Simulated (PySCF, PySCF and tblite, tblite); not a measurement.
# C6H12F2O2Si: telling isomers apart by computed NMR

Can the signals of one isomer of C6H12F2O2Si be assigned among several candidates?

Computed with tblite 0.8.0 (tight binding) and PySCF 2.14.0 (DFT, with response routines of our own); each step states its level. Atoms count from 0 throughout.

### 1 The starting structure

23 atoms, charge 0, multiplicity 1; geometry from: MMFF94s geometry. This is the first candidate.

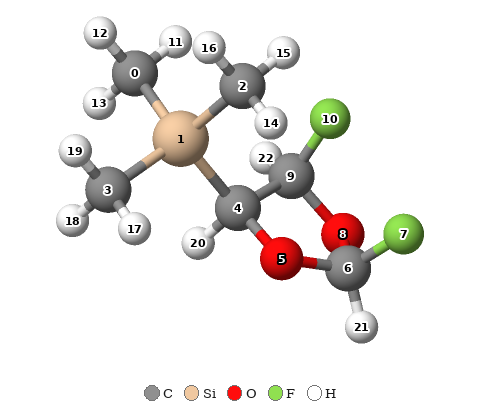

The starting geometry (carbon grey, silicon light orange, oxygen red, fluorine green, hydrogen white), atoms numbered.

### 2 GFN2-xTB relaxation, isomer A, conformer 1

What the job is given:

```
{"job": {"xc": "GFN2-xTB", "basis": "xTB", "kind": "relax"}, "charge": 0, "multiplicity": 1}
C     -1.383500     1.939500    -0.276400
Si    -0.944100     0.129500    -0.162400
C     -1.318800    -0.515400     1.569100
C     -1.946900    -0.837300    -1.419500
C      0.900000    -0.095500    -0.538300
O      1.420100    -1.428600    -0.382400
C      2.742900    -1.241800     0.128600
F      2.739100    -1.658200     1.424800
O      3.113300     0.122500     0.126600
C      1.855900     0.783400     0.243500
F      1.548800     0.819200     1.555400
H     -0.837200     2.527800     0.459800
H     -2.465300     2.088200    -0.078000
H     -1.159200     2.329500    -1.275200
H     -1.038700    -1.552700     1.666500
H     -0.797400     0.065700     2.339400
H     -2.398700    -0.432200     1.774900
H     -1.699900    -1.914800    -1.363000
H     -1.741000    -0.485700    -2.418700
H     -3.011600    -0.729500    -1.210600
H      1.027400     0.134500    -1.608500
H      3.462600    -1.841500    -0.428600
H      1.927600     1.820500    -0.116800
```

The run is started by

```console
> OMP_NUM_THREADS=1 python ens_run.py task.json out
```

This one command runs the whole study; its stages follow in the order run.

The program printed:

```text
step      E/eV     max force
  0   -1041.89009    2.210
  1   -1042.06339    0.940
  2   -1042.10583    0.321
  3   -1042.12009    0.312
  4   -1042.14626    0.282
  5   -1042.15510    0.329
  6   -1042.16830    0.343
  7   -1042.17694    0.251
  8   -1042.18332    0.177
  9   -1042.18728    0.188
 10   -1042.19124    0.187
 11   -1042.19538    0.151
 12   -1042.19933    0.146
 13   -1042.20289    0.124
 14   -1042.20686    0.196
 15   -1042.21186    0.252
 16   -1042.21773    0.235
 17   -1042.22346    0.176
 18   -1042.22801    0.130
 19   -1042.23132    0.126
 20   -1042.23396    0.129
 21   -1042.23611    0.091
 22   -1042.23776    0.096
 23   -1042.23928    0.123
 24   -1042.24119    0.137
 25   -1042.24376    0.142
 26   -1042.24677    0.121
 27   -1042.24984    0.140
 28   -1042.25287    0.147
 29   -1042.25623    0.179
 30   -1042.26049    0.203
 31   -1042.26581    0.218
 32   -1042.27220    0.227
 33   -1042.27934    0.203
 34   -1042.28553    0.177
 35   -1042.29017    0.138
 36   -1042.29354    0.124
 37   -1042.29586    0.134
 38   -1042.29191    0.447
 39   -1042.29885    0.119
 40   -1042.29992    0.075
 41   -1042.30217    0.087
 42   -1042.30330    0.097
 43   -1042.30570    0.150
 44   -1042.30794    0.135
 45   -1042.31005    0.118
 46   -1042.31163    0.083
 47   -1042.31317    0.086
 48   -1042.31464    0.080
 49   -1042.31576    0.072
 50   -1042.31649    0.068
 51   -1042.31697    0.045
 52   -1042.31733    0.035
 53   -1042.31733    0.035
 54   -1042.31747    0.032
 55   -1042.31802    0.044
 56   -1042.31821    0.044
 57   -1042.31873    0.045
 58   -1042.31908    0.049
 59   -1042.31954    0.055
 60   -1042.31996    0.055
 61   -1042.32032    0.043
 62   -1042.32055    0.034
 63   -1042.32074    0.033
 64   -1042.32093    0.042
 65   -1042.32114    0.039
 66   -1042.32134    0.036
 67   -1042.32154    0.039
 68   -1042.32177    0.042
 69   -1042.32202    0.042
 70   -1042.32224    0.042
 71   -1042.32240    0.031
 72   -1042.32252    0.023
 73   -1042.32262    0.023
 74   -1042.32270    0.026
 75   -1042.32276    0.023
 76   -1042.32283    0.018
 77   -1042.32290    0.021
 78   -1042.32298    0.023
 79   -1042.32307    0.027
 80   -1042.32319    0.031
 81   -1042.32333    0.031
 82   -1042.32348    0.026
 83   -1042.32360    0.029
 84   -1042.32370    0.026
 85   -1042.32377    0.024
 86   -1042.32383    0.021
 87   -1042.32387    0.011
 88   -1042.32389    0.009
 89   -1042.32391    0.009
 90   -1042.32393    0.012
 91   -1042.32395    0.012
 92   -1042.32398    0.011
 93   -1042.32400    0.010
 94   -1042.32402    0.012
 95   -1042.32404    0.013
 96   -1042.32408    0.018
 97   -1042.32412    0.021
 98   -1042.32419    0.020
 99   -1042.32426    0.026
100   -1042.32433    0.026
101   -1042.32440    0.021
102   -1042.32446    0.018
103   -1042.32450    0.014
104   -1042.32453    0.015
105   -1042.32456    0.013
106   -1042.32458    0.011
107   -1042.32460    0.011
108   -1042.32462    0.012
109   -1042.32463    0.011
110   -1042.32465    0.009
111   -1042.32466    0.010
112   -1042.32468    0.012
113   -1042.32471    0.013
114   -1042.32474    0.015
115   -1042.32478    0.014
116   -1042.32482    0.012
117   -1042.32484    0.010
118   -1042.32486    0.010
119   -1042.32487    0.009
120   -1042.32489    0.009
121   -1042.32491    0.009
122   -1042.32493    0.009
123   -1042.32494    0.008
124   -1042.32495    0.007
125   -1042.32496    0.008
126   -1042.32497    0.009
127   -1042.32498    0.011
128   -1042.32500    0.012
129   -1042.32501    0.012
130   -1042.32502    0.009
131   -1042.32503    0.007
132   -1042.32504    0.007
133   -1042.32505    0.006
134   -1042.32505    0.006
135   -1042.32506    0.005
136   -1042.32506    0.004
```

The energy fell by 0.435 eV, and the atoms moved 0.36 Å (root mean square).

### 3 Shieldings, isomer A, conformer 1: B97-2/pcSseg-1 in cyclohexane

What the job is given:

```
{"job": {"xc": "B97-2", "basis": "pcSseg-1", "solvent": "cyclohexane", "kind": "nmr", "pop": true}, "charge": 0, "multiplicity": 1}
C     -1.436952     1.972299    -0.184375
Si    -0.911155     0.140751    -0.129849
C     -1.095883    -0.615660     1.600747
C     -1.842471    -0.887809    -1.435934
C      0.928725     0.077992    -0.741243
O      1.421933    -1.279395    -0.659828
C      2.396041    -1.302870     0.275126
F      1.866594    -1.665872     1.504061
O      2.955493    -0.051867     0.375649
C      1.944395     0.855408     0.090184
F      1.383952     1.316087     1.261051
H     -0.887559     2.567112     0.538557
H     -2.492042     2.067804     0.049008
H     -1.278685     2.412275    -1.165020
H     -0.722804    -1.635522     1.627437
H     -0.546095    -0.049188     2.346479
H     -2.140136    -0.635485     1.899479
H     -1.410728    -1.879863    -1.529595
H     -1.809572    -0.422097    -2.416795
H     -2.886676    -1.004712    -1.164850
H      1.019245     0.365490    -1.792016
H      3.163669    -2.055128     0.055739
H      2.375960     1.737235    -0.393931
```

The program printed:

```text
coarse grid: 19928 points
cycle   1  E = -874.9593058863  dE =  1.440e+00  |g| = 1.128e+00  |ddm| = 4.234e+00
cycle   2  E = -874.7724123806  dE =  1.869e-01  |g| = 1.557e+00  |ddm| = 1.565e+00
cycle   3  E = -875.1876422645  dE = -4.152e-01  |g| = 1.105e-01  |ddm| = 9.446e-01
cycle   4  E = -875.1897701090  dE = -2.128e-03  |g| = 4.774e-02  |ddm| = 1.047e-01
cycle   5  E = -875.1902066360  dE = -4.365e-04  |g| = 1.144e-02  |ddm| = 3.615e-02
cycle   6  E = -875.1902256408  dE = -1.900e-05  |g| = 4.447e-03  |ddm| = 9.363e-03
cycle   7  E = -875.1902290965  dE = -3.456e-06  |g| = 5.265e-04  |ddm| = 3.059e-03
final grid: 189264 points
cycle   8  E = -875.2771095314  dE = -9.497e-05  |g| = 1.209e-02  |ddm| = 3.875e-02
cycle   9  E = -875.2770796553  dE =  2.988e-05  |g| = 1.813e-02  |ddm| = 1.717e-02
cycle  10  E = -875.2771299604  dE = -5.031e-05  |g| = 1.014e-03  |ddm| = 1.138e-02
cycle  11  E = -875.2771301076  dE = -1.472e-07  |g| = 3.039e-04  |ddm| = 7.982e-04
cycle  12  E = -875.2771301234  dE = -1.587e-08  |g| = 9.571e-05  |ddm| = 2.703e-04
cycle  13  E = -875.2771301247  dE = -1.256e-09  |g| = 2.790e-05  |ddm| = 7.775e-05
cycle  14  E = -875.2771301249  dE = -1.478e-10  |g| = 4.375e-06  |ddm| = 2.080e-05
converged SCF energy = -875.2771301249

GIAO shielding tensors (ppm)
atom      isotropic    diamagn.    paramagn.     s11        s22        s33       span
  0 C      188.483     255.396     -66.912    183.513    188.287    193.651     10.138
  1 Si     354.865     881.985    -527.120    333.695    350.296    380.604     46.909
  2 C      187.893     255.632     -67.738    181.655    188.243    193.781     12.126
  3 C      187.811     254.754     -66.943    182.936    186.518    193.978     11.041
  4 C      104.772     258.030    -153.258     71.569    101.603    141.144     69.575
  5 O      225.663     399.802    -174.139    156.231    188.908    331.849    175.618
  6 C       63.467     237.174    -173.707     39.417     72.941     78.044     38.627
  7 F      258.318     479.120    -220.803    163.225    258.578    353.151    189.926
  8 O      156.498     397.898    -241.400     97.866    164.940    206.688    108.822
  9 C       71.698     245.736    -174.038     40.806     75.153     99.136     58.330
 10 F      306.935     480.137    -173.202    225.528    341.110    354.167    128.639
 11 H       31.520      32.690      -1.170     26.163     30.674     37.722     11.559
 12 H       31.716      30.458       1.258     27.196     28.753     39.198     12.003
 13 H       31.804      32.004      -0.200     27.648     29.058     38.707     11.058
 14 H       31.173      33.031      -1.858     26.447     30.109     36.962     10.516
 15 H       31.434      33.136      -1.702     26.698     30.203     37.400     10.702
 16 H       31.852      30.976       0.875     27.196     28.808     39.551     12.355
 17 H       31.288      32.395      -1.107     26.222     30.128     37.514     11.292
 18 H       31.739      31.646       0.093     27.414     28.929     38.875     11.460
 19 H       31.752      30.426       1.326     27.275     28.881     39.101     11.826
 20 H       27.680      34.087      -6.406     24.815     26.611     31.615      6.801
 21 H       25.109      25.694      -0.585     21.158     22.583     31.586     10.428
 22 H       25.349      29.601      -4.251     21.834     24.236     29.979      8.145
```

Run time: 85 s. Hardware: 1 thread of Arm Neoverse V1, shared host; peak memory 1.4 GiB.

Key values: HOMO -7.65 eV, LUMO 1.18 eV; dipole 2.93 D.

The fields below are evaluated on a grid from the run's orbitals.

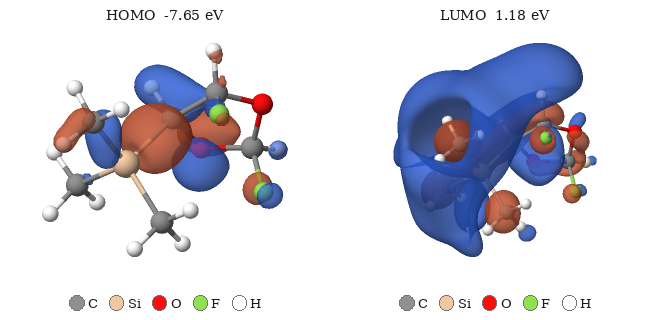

Frontier orbitals at B97-2/pcSseg-1; each surface holds 70 % of the orbital's density, blue and red mark the sign.

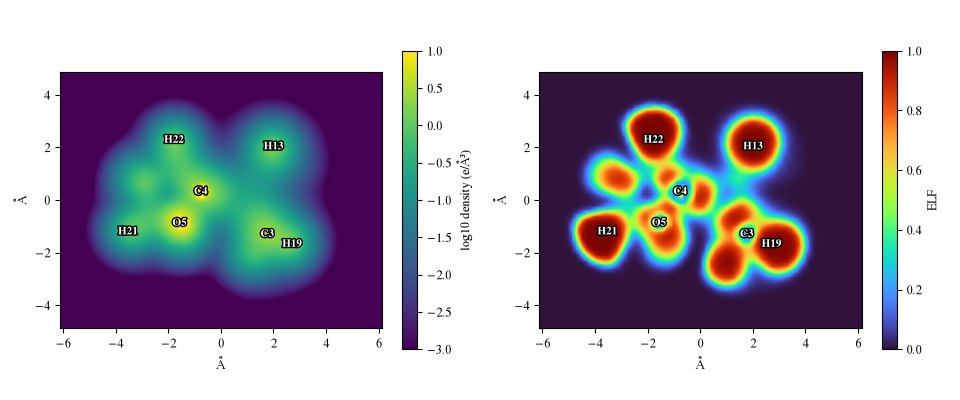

Density (left) and ELF (right) in a plane through or near 7 of the atoms.

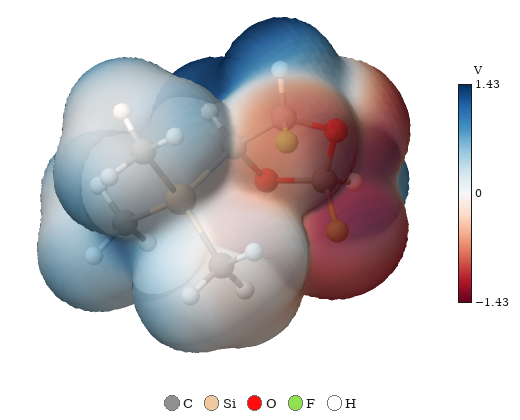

Electrostatic potential on the surface of density 0.002 e/bohr³; red is low, blue high. It runs from -1.23 V near F7 to 1.43 V near H22.

### 4 Single-point energy, isomer A, conformer 1: PBE0/def2-SVP in cyclohexane

Changed since step 3:

```diff
@@ -1,2 +1,2 @@
-{"job": {"xc": "B97-2", "basis": "pcSseg-1", "solvent": "cyclohexane", "kind": "nmr", "pop": true}, "charge": 0, "multiplicity": 1}
+{"job": {"xc": "PBE0", "basis": "def2-SVP", "solvent": "cyclohexane", "kind": "sp"}, "charge": 0, "multiplicity": 1}
 C     -1.436952     1.972299    -0.184375
```

The program printed:

```text
coarse grid: 19928 points
cycle   1  E = -873.9094864359  dE =  1.417e+00  |g| = 1.058e+00  |ddm| = 4.854e+00
cycle   2  E = -873.7623004664  dE =  1.472e-01  |g| = 1.405e+00  |ddm| = 1.929e+00
cycle   3  E = -874.1221532025  dE = -3.599e-01  |g| = 9.649e-02  |ddm| = 1.127e+00
cycle   4  E = -874.1237913728  dE = -1.638e-03  |g| = 4.206e-02  |ddm| = 1.131e-01
cycle   5  E = -874.1241672258  dE = -3.759e-04  |g| = 9.069e-03  |ddm| = 4.176e-02
cycle   6  E = -874.1241793269  dE = -1.210e-05  |g| = 3.923e-03  |ddm| = 1.011e-02
cycle   7  E = -874.1241821934  dE = -2.867e-06  |g| = 4.083e-04  |ddm| = 3.222e-03
final grid: 189264 points
cycle   8  E = -874.2527214568  dE = -4.456e-05  |g| = 1.385e-02  |ddm| = 4.096e-02
cycle   9  E = -874.2526958521  dE =  2.560e-05  |g| = 1.827e-02  |ddm| = 2.460e-02
cycle  10  E = -874.2527613073  dE = -6.546e-05  |g| = 1.237e-03  |ddm| = 1.368e-02
cycle  11  E = -874.2527616356  dE = -3.283e-07  |g| = 2.395e-04  |ddm| = 1.249e-03
cycle  12  E = -874.2527616449  dE = -9.334e-09  |g| = 1.065e-04  |ddm| = 2.580e-04
cycle  13  E = -874.2527616467  dE = -1.809e-09  |g| = 2.313e-05  |ddm| = 8.984e-05
cycle  14  E = -874.2527616468  dE = -1.035e-10  |g| = 5.661e-06  |ddm| = 2.696e-05
converged SCF energy = -874.2527616468
```

Wall time 26 s (1 thread of Arm Neoverse V1, shared host); peak memory 1 GiB.

In short: HOMO -7.81 eV, LUMO 1.56 eV; dipole 2.78 D.

### 5 Averages, isomer A: properties at B97-2/pcSseg-1 in cyclohexane

What the job is given:

```
{"job": {"study": "conf", "smiles": "C[Si](C)(C)[C@@H]1O[C@H](F)O[C@@H]1F", "search": {"seed": 8488, "n_embed": 90, "ff_keep": 18, "window": 2.5, "nmax": 3, "temps": [250, 298.15, 350], "t_ref": 298.15, "order": 0.002}, "level": {"nmr": {"xc": "B97-2", "basis": "pcSseg-1", "solvent": "cyclohexane"}, "sp": {"xc": "PBE0", "basis": "def2-SVP", "solvent": "cyclohexane"}}, "kind": "conf"}, "charge": 0, "multiplicity": 1}
C     -1.436952     1.972299    -0.184375
Si    -0.911155     0.140751    -0.129849
C     -1.095883    -0.615660     1.600747
C     -1.842471    -0.887809    -1.435934
C      0.928725     0.077992    -0.741243
O      1.421933    -1.279395    -0.659828
C      2.396041    -1.302870     0.275126
F      1.866594    -1.665872     1.504061
O      2.955493    -0.051867     0.375649
C      1.944395     0.855408     0.090184
F      1.383952     1.316087     1.261051
H     -0.887559     2.567112     0.538557
H     -2.492042     2.067804     0.049008
H     -1.278685     2.412275    -1.165020
H     -0.722804    -1.635522     1.627437
H     -0.546095    -0.049188     2.346479
H     -2.140136    -0.635485     1.899479
H     -1.410728    -1.879863    -1.529595
H     -1.809572    -0.422097    -2.416795
H     -2.886676    -1.004712    -1.164850
H      1.019245     0.365490    -1.792016
H      3.163669    -2.055128     0.055739
H      2.375960     1.737235    -0.393931
```

The program printed:

```text
conformer  sym    E(xTB)   E(DFT)   G(298.15 K)  weight  dipole/D
    1     C1      0.000    0.000    0.000   1.0000    2.784

mean shielding (ppm) by class
class atoms           250 K   298.15 K      350 K
  0 C  0,2,3        188.062    188.062    188.062
  1 Si 1            354.865    354.865    354.865
  2 C  4            104.772    104.772    104.772
  3 O  5            225.663    225.663    225.663
  4 C  6             63.467     63.467     63.467
  5 F  7            258.318    258.318    258.318
  6 O  8            156.498    156.498    156.498
  7 C  9             71.698     71.698     71.698
  8 F  10           306.935    306.935    306.935
  9 H  11,12,13      31.586     31.586     31.586
 10 H  20             27.68      27.68      27.68
 11 H  21            25.109     25.109     25.109
 12 H  22            25.349     25.349     25.349
```

The search (ETKDG and KDG, MMFF94s, GFN2-xTB) embedded 90 structures, kept 2 distinct ones after the force field and 1 after xTB; 1 was carried on (window 2.5 kcal/mol at the search's own energies). Energies: PBE0/def2-SVP in cyclohexane with D3(BJ).

Conformer by conformer (298 K):

| no. | group | mirror pair | ΔE xTB | ΔE DFT | ΔG | weight (%) | μ (D) | C0–Si1–C4–O5 (°) | A, B, C (GHz) |
| --- | --- | --- | --- | --- | --- | --- | --- | --- | --- |
| 1 | C1 | no | 0.00 | 0.00 | 0.00 | 100.0 | 2.78 | 177 | 1.42, 0.76, 0.68 |

Energies in kcal/mol. ΔG holds xTB vibrations and rotation, symmetry numbers and mirror pairs.

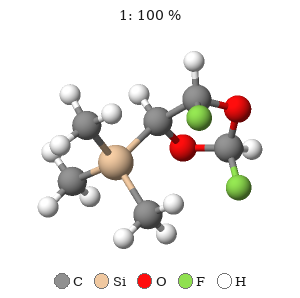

The one conformer.

Shifts against references run at the same level (29Si TMS 354.3, 13C TMS 186.5, 1H TMS 31.81 ppm of shielding), by class of atoms, at 298 K:

| atoms | environment | average |
| --- | --- | --- |
| C6 | sp3 carbon bearing two oxygens | 123.1 |
| C9 | sp3 CH bonded to F and O | 114.8 |
| C4 | sp3 CH bonded to O and Si | 81.8 |
| C0, C2, C3 | methyl carbon bonded to Si | -1.5 |
| H21 | hydrogen on an sp3 carbon bearing two oxygens | 6.70 |
| H22 | hydrogen on an sp3 CH bonded to F and O | 6.46 |
| H20 | hydrogen on an sp3 CH bonded to O and Si | 4.13 |
| H11, H12, H13 and 6 more | hydrogen on a methyl carbon bonded to Si | 0.23 |
| Si1 | silicon bonded to 4 C | -0.5 |
| O8 | ether oxygen | 156.5 (σ) |
| O5 | ether oxygen | 225.7 (σ) |
| F7 | fluorine on an sp3 carbon | 258.3 (σ) |
| F10 | fluorine on an sp3 carbon | 306.9 (σ) |

Effective distances for nuclear Overhauser effects, ⟨r⁻⁶⟩^(−1/6) over all pairs of two classes (Å): H20···H22 2.38; H11···H20 3.59; H20···H21 3.72; H21···H22 3.90.

(Part 1 of 4 ends here.)
